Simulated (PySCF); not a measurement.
**C$_{2}$H$_{11}$N$_{3}$Si$_{3}$: density, localisation and related maps**

Input

```
{"job": {"kind": "nmr", "xc": "PBE0", "basis": "pcSseg-1"}, "charge": 0, "multiplicity": 1}
N     -1.556138     2.303370    -1.270959
C     -1.128475     1.321790    -0.863615
Si    -0.414771    -0.302036    -0.240566
N     -0.654990    -1.628363    -1.314614
C      1.441782    -0.029379     0.019091
Si     2.403631     0.500653    -1.529340
N     -1.349520    -0.672932     1.168824
Si    -1.677304     0.335510     2.540490
H     -0.087133    -1.680532    -2.143428
H     -1.598043    -1.914009    -1.523559
H      1.879761    -0.944951     0.416457
H      1.575270     0.729639     0.790198
H      1.815870     1.710950    -2.102108
H      3.802912     0.747369    -1.168979
H      2.353448    -0.576881    -2.525860
H     -1.507887    -1.657608     1.306271
H     -2.725313    -0.361942     3.286117
H     -0.483859     0.495172     3.383514
H     -2.099046     1.633430     2.024390
```

Run with:

```sh
OMP_NUM_THREADS=1 python probes_run.py task.json out
```

Geometry: GFN2-xTB.

Computed with PBE0/pcSseg-1, SCF density, gas phase, non-relativistic in PySCF 2.14.0.

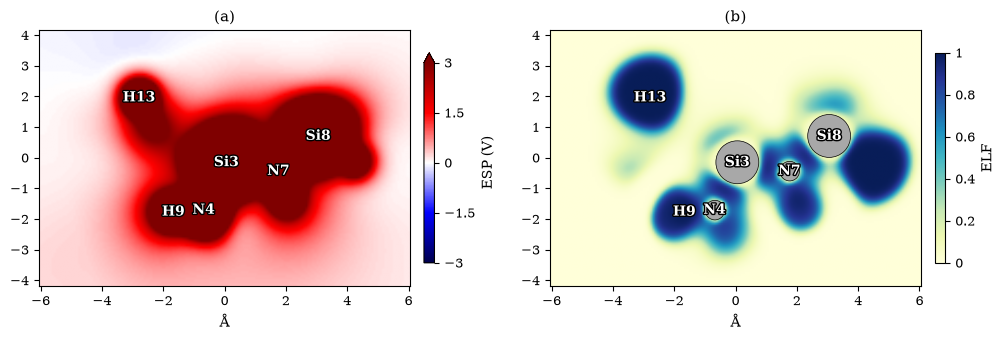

Figure 1. (a) molecular electrostatic potential; (b) ELF on the plane of atoms N4, Si3 and N7. Grey discs cover the atomic cores in the ELF map.

Q: What does the map show?

A:
- Atoms in the plane: Si, N and H.
- Si–N (1.72 Å): the ELF peaks at about 0.90 between the atoms (a shared but strongly polarised pair).
- N–H (1.01 Å): the ELF climbs to about 1 towards the hydrogen, as it does in any bond to H; an ordinary covalent bond to hydrogen.
- The potential has no marked negative region in this plane.

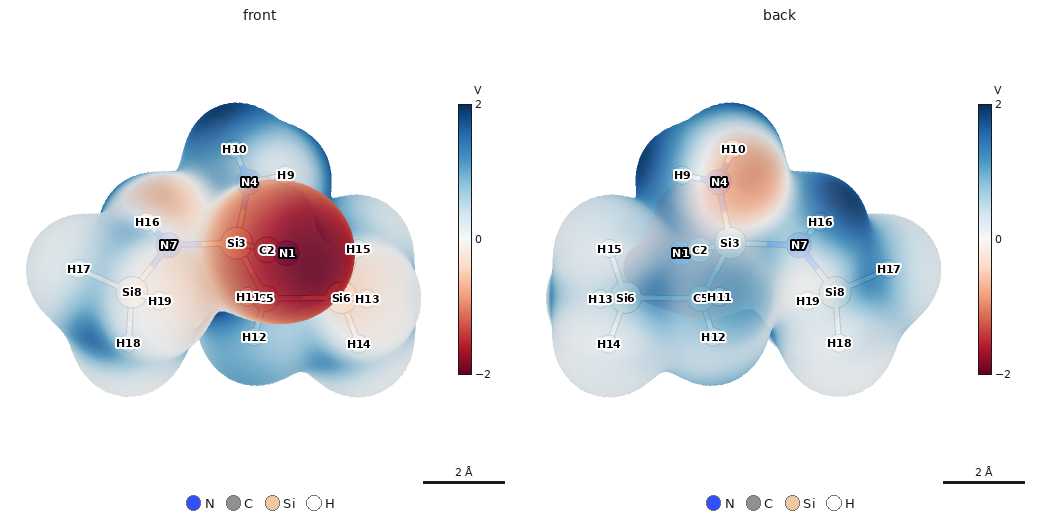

Figure 2. The molecular electrostatic potential painted on the density surface at 0.002 e/bohr³, seen from the front and from behind; the colour scale runs from red (negative) to blue (positive).

Q: Where is the surface potential most negative and most positive?

A: The most negative region (about −1.9 V) lies over N1, the most positive (about +1.9 V) over Si3, H9, H10 and H16. N1 is a likely acceptor of a hydrogen bond.

Q: How polar is the molecule by this calculation?

A: Its dipole moment is 4.02 D.

Time and hardware: the PBE0/pcSseg-1 NMR shielding run behind this (19 atoms in its input) took 81 s (wall time) on one thread of Arm Neoverse N1, with a peak memory of 0.96 GiB. The host was shared with other jobs.
